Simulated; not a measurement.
# Layer-resolved density of states of TaSi₂N₄ bilayer

The density of states of TaSi₂N₄ bilayer, projected onto the atoms of each layer (PBE-D3(BJ), 18 × 18 k-points in the plane). Symbols along the top name the layers, the dashed line is the Fermi level. The brightest or darkest 1 % of values share one colour.

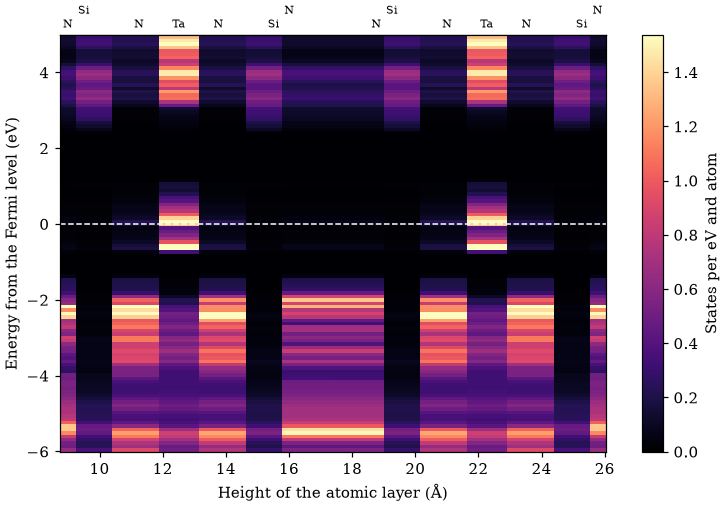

Within 1 eV of the Fermi level the Ta layers at 12.5 and 22.3 Å have the most states, 0.75 per eV and atom, and the Si layers at 9.5, 15.5, 19.3 and 25.3 Å the fewest, 0.01. Spin–orbit coupling is left out. Whether such a sheet can be made isn't tested here.

Values given without a source come from calculations.

The run (SCF, bands and DOS, PBE-D3(BJ), spin-polarised, TaSi2N4, 14 atoms, k-mesh 18×18×1, cutoff 420 eV) took 62 s on 4 threads of AMD EPYC 9R45 (Zen 5), shared host.
